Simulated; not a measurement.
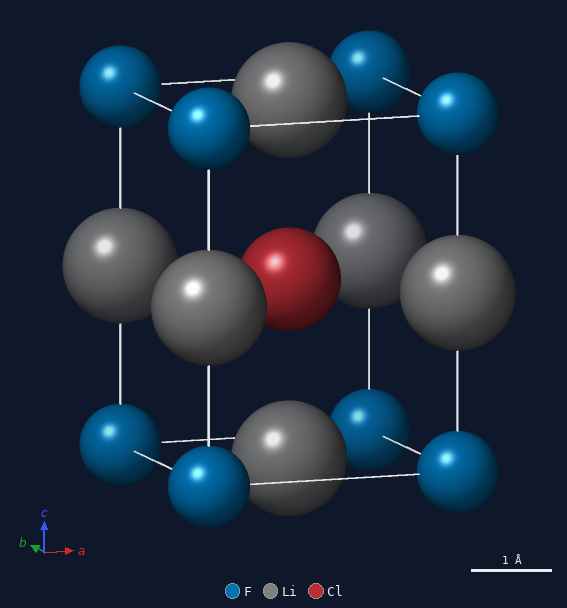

View slightly off an axis, drawn as a spheres-only model. The conventional unit cell is drawn as a box.

Li2ClF, space group P4/mmm (No. 123), a = 3.343 Å, b = 3.343 Å, c = 4.601 Å, α = 90.00°, β = 90.00°, γ = 90.00°. The structure was taken from a structure type filled with these elements by a generator (whether the compound takes this form wasn't checked). Earlier steps of the study may have refined or changed the cell and positions. The program was used for an electronic-structure calculation on it.

This one geometry was computed with an electronic-structure code (DFT, plane waves, PAW) at four levels of theory: HSE06, r2SCAN, PBE and PBE0. It was relaxed beforehand with r2SCAN.

Q: How does the band gap change with the level of theory?

A: PBE: a gap of 6.59 eV, direct; r2SCAN: a gap of 7.31 eV, direct; HSE06: a gap of 8.06 eV, direct; PBE0: a gap of 8.79 eV, direct.

Q: Collect the results in a table.

A:
| level | cutoff (eV) | k-mesh of the run's cell | gap (eV) | pressure (GPa) |
| --- | --- | --- | --- | --- |
| HSE06 | 420 | 6×6×4 | 8.06 | 0.3 |
| r2SCAN | 500 | 8×8×6 | 7.31 | 0.0 |
| PBE | 420 | 8×8×6 | 6.59 | 1.4 |
| PBE0 | 420 | 6×6×4 | 8.79 | 0.2 |

Gaps are taken on the k-mesh, the band path or extra points of each run.

Wall-clock times with 4 atoms in the input: PBE band structure, 2.6 s; r2SCAN single point, 6.4 s; PBE0 single point, 74 s; HSE06 single point, 86 s. They ran on 2 threads of Intel Xeon Platinum 8259CL (Skylake/Cascade Lake). Each time covers all that its run computed. The hosts were shared with other jobs. The program was a development build.
